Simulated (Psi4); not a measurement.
**revPBE/cc-pVDZ run of AlCNClOF (SMILES O=C=[N][Al]([F])[Cl])**

Aim: the vertical singlet–triplet gap of AlCNClOF at revPBE/cc-pVDZ, from 2 runs. Input form: a Python script.

The results are computed with Psi4 1.11.

1 further run of the same task is left out (set aside as unsound or not needed). Runs told in other sessions of the task aren't counted.

**1. The molecule**

AlCNClOF: 6 atoms, total charge 0, spin state singlet. SMILES: `O=C=[N][Al]([F])[Cl]`. Geometry: relaxed at PBE0-D4/def2-TZVP. This is one conformer, not always the lowest.

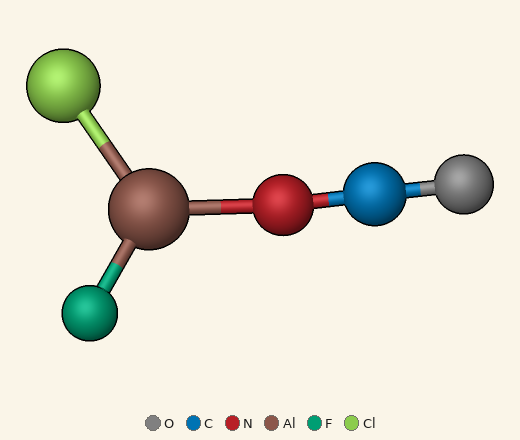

Viewed from a chosen angle; oxygen grey, carbon blue, nitrogen red, aluminium brown, fluorine teal, chlorine green.

**2. A single-point energy at revPBE/cc-pVDZ**

Contents of calclfno.xyz:

```xyz
6
CAlClFNO
O     -1.726000    -0.301300     2.353900
C     -1.034500    -0.244700     1.421600
N     -0.321400    -0.196300     0.461800
Al     0.694800     0.033100    -0.933400
F      1.379200    -1.268200    -1.642400
Cl     1.050000     1.913400    -1.707800
```

Contents of calclfno.py:

```python
import psi4

psi4.set_memory(2200000000)
psi4.set_num_threads(1)
psi4.core.set_output_file('calclfno.out', False)

with open('calclfno.xyz') as f:
    atoms = ''.join(f.readlines()[2:])
mol = psi4.geometry('0 1\n' + atoms + 'symmetry c1')

psi4.set_options({
    'basis': 'cc-pVDZ',
    'puream': True,
    'e_convergence': 1e-09,
    'd_convergence': 1e-08,
    'scf_type': 'pk',
    'dft_radial_points': 99,
    'dft_spherical_points': 590,
})

result, w = psi4.energy("revpbe", return_wfn=True)
psi4.oeprop(w, "MAYER_INDICES", "MULLIKEN_CHARGES", "LOWDIN_CHARGES", title="REVPBE")
print('E =', round(result, 9))
```

Run with:

```sh
python calclfno.py
```

calclfno.out:

```text
[...]
  Running in c1 symmetry.
[...]
  Nuclear repulsion =  298.716656571062970
[...]
  Multiplicity = 1
[...]
  Nalpha       = 30
  Nbeta        = 30
[...]
    Number of basis functions: 92
[...]
   @RKS iter   1:  -970.16781910701991   -1.40745e-01   1.03789e-02 DIIS/ADIIS
[...]
   @RKS iter  13:  -970.54346831157170   -1.81899e-12   6.47027e-09 DIIS
[...]
    Orbital Energies [Eh]
    ---------------------
    Doubly Occupied:
       1A   -100.699626     2A    -55.498005     3A    -24.273270
       4A    -18.832210     5A    -14.029349     6A    -10.043488
       7A     -9.189687     8A     -7.004685     9A     -6.999604
      10A     -6.998572    11A     -4.024844    12A     -2.625779
      13A     -2.621550    14A     -2.620560    15A     -1.069541
      16A     -1.030301    17A     -0.860831    18A     -0.760750
      19A     -0.519964    20A     -0.449621    21A     -0.421205
      22A     -0.420361    23A     -0.409950    24A     -0.376129
      25A     -0.364801    26A     -0.351173    27A     -0.313489
      28A     -0.307423    29A     -0.280361    30A     -0.273373
[...]
  @RKS Final Energy:  -970.54346831157170
   => Energetics <=
    Nuclear Repulsion Energy =            298.7166565710629698
    One-Electron Energy =               -1935.2201634340367491
    Two-Electron Energy =                 744.1789153436113793
    DFT Exchange-Correlation Energy =     -78.2188767922092012
    Empirical Dispersion Energy =           0.0000000000000000
    VV10 Nonlocal Energy =                  0.0000000000000000
    Total Energy =                       -970.5434683115717007
[...]
 Multipole Moments:
 ------------------------------------------------------------------------------------
     Multipole            Electronic (a.u.)      Nuclear  (a.u.)        Total (a.u.)
 ------------------------------------------------------------------------------------
 L = 1.  Multiply by 2.5417464519 to convert [e a0] to [Debye]
 Dipole X            :          2.1047469           -2.0728114            0.0319355
 Dipole Y            :         -0.0264206            0.1651548            0.1387342
 Dipole Z            :         -2.8079231            2.7443706           -0.0635525
 Magnitude           :                                                    0.1559037
[...]
  Mulliken Charges: (a.u.)
   Center  Symbol    Alpha    Beta     Spin     Total
       1     O     4.05995  4.05995  0.00000 -0.11990
       2     C     2.89996  2.89996  0.00000  0.20007
       3     N     3.63421  3.63421  0.00000 -0.26841
       4    AL     6.16582  6.16582  0.00000  0.66835
       5     F     4.66549  4.66549  0.00000 -0.33097
       6    CL     8.57457  8.57457  0.00000 -0.14914
   Total alpha = 30.00000, Total beta = 30.00000, Total charge =  0.00000
  Lowdin Charges: (a.u.)
   Center  Symbol    Alpha    Beta     Spin     Total
[...]
```

The script printed:

```text
E = -970.543468312
```

It took 15 s on 1 thread of Intel Xeon 6975P-C (Granite Rapids), shared host; peak memory 1.1 GiB.

**3. The triplet at the same level**

Contents of job.py:

```python
import psi4

psi4.set_memory('2200 MB')
psi4.set_num_threads(1)
psi4.core.set_output_file('calclfno.out', False)

m = psi4.geometry("""
0 3
O     -1.726000    -0.301300     2.353900
C     -1.034500    -0.244700     1.421600
N     -0.321400    -0.196300     0.461800
Al     0.694800     0.033100    -0.933400
F      1.379200    -1.268200    -1.642400
Cl     1.050000     1.913400    -1.707800
units angstrom
symmetry c1
no_reorient
no_com
""")

psi4.set_options({
    'basis': 'cc-pVDZ',
    'reference': 'uks',
    'puream': True,
    'e_convergence': 1e-09,
    'd_convergence': 1e-08,
    'scf_type': 'pk',
    'dft_radial_points': 99,
    'dft_spherical_points': 590,
    'maxiter': 100,
})

E, wfn = psi4.energy('revpbe', molecule=m, return_wfn=True)
psi4.oeprop(wfn, 'MULLIKEN_CHARGES', 'WIBERG_LOWDIN_INDICES', 'DIPOLE')
print('E =', round(E, 9))
```

Run with:

```sh
python job.py
```

calclfno.out, shortened:

```text
[...]
  Running in c1 symmetry.
[...]
  Nuclear repulsion =  298.716656571062970
[...]
  Multiplicity = 3
[...]
  Nalpha       = 31
  Nbeta        = 29
[...]
    Number of basis functions: 92
[...]
   @UKS iter   1:  -969.66399748867195    3.63076e-01   1.14985e-02 ADIIS/DIIS
[...]
   @UKS iter  37:  -970.32907618124170   -1.36424e-12   4.05943e-09 DIIS
[...]
   @S^2 Observed:                2.004218019E+00
[...]
  @UKS Final Energy:  -970.32907618124170
   => Energetics <=
    Nuclear Repulsion Energy =            298.7166565710629698
    One-Electron Energy =               -1934.5914444804279810
    Two-Electron Energy =                 743.7164719627460272
    DFT Exchange-Correlation Energy =     -78.1707602346226764
    Empirical Dispersion Energy =           0.0000000000000000
    VV10 Nonlocal Energy =                  0.0000000000000000
    Total Energy =                       -970.3290761812417031
  UHF NO Occupations:
  HONO-2 :   29  A 1.9991004
  HONO-1 :   30  A 1.0000000
[...]
 Multipole Moments:
 ------------------------------------------------------------------------------------
     Multipole            Electronic (a.u.)      Nuclear  (a.u.)        Total (a.u.)
 ------------------------------------------------------------------------------------
 L = 1.  Multiply by 2.5417464519 to convert [e a0] to [Debye]
 Dipole X            :        -32.7068494           32.1827918           -0.5240576
 Dipole Y            :        -30.4774019           30.7866621            0.3092602
 Dipole Z            :         48.5143022          -47.9140059            0.6002963
 Magnitude           :                                                    0.8547712
[...]
  Mulliken Charges: (a.u.)
   Center  Symbol    Alpha    Beta     Spin     Total
       1     O     4.21354  3.82788  0.38566 -0.04142
       2     C     3.00563  2.80450  0.20112  0.18987
       3     N     3.78438  3.32686  0.45753 -0.11124
       4    AL     6.66004  5.99960  0.66044  0.34036
       5     F     4.69237  4.62886  0.06351 -0.32123
       6    CL     8.64404  8.41229  0.23175 -0.05633
   Total alpha = 31.00000, Total beta = 29.00000, Total charge = -0.00000
  Wiberg Bond Indices using Orthogonal Lowdin Orbitals:
[...]
```

On the terminal:

```text
E = -970.329076181
```

Wall time 35 s (1 thread of Intel Xeon 6975P-C (Granite Rapids), shared host); peak memory 1.1 GiB.

**4. Outcome**

Level: revPBE/cc-pVDZ.

| quantity | value |
| --- | --- |
| singlet: total energy | -970.54347 Eh |
| singlet: dipole moment | 0.40 D |
| singlet: HOMO energy | -7.44 eV |
| singlet: LUMO energy | -1.71 eV |
| singlet: HOMO–LUMO gap | 5.72 eV |
| triplet: total energy | -970.32908 Eh |
| triplet: dipole moment | 2.17 D |
| triplet: HOMO energy (highest over α and β) | -2.25 eV |
| triplet: ⟨S²⟩ | 2.004 |
| vertical energy of the triplet above the singlet | 5.834 eV |

At this shape the triplet lies 5.83 eV (135 kcal/mol) above the singlet.
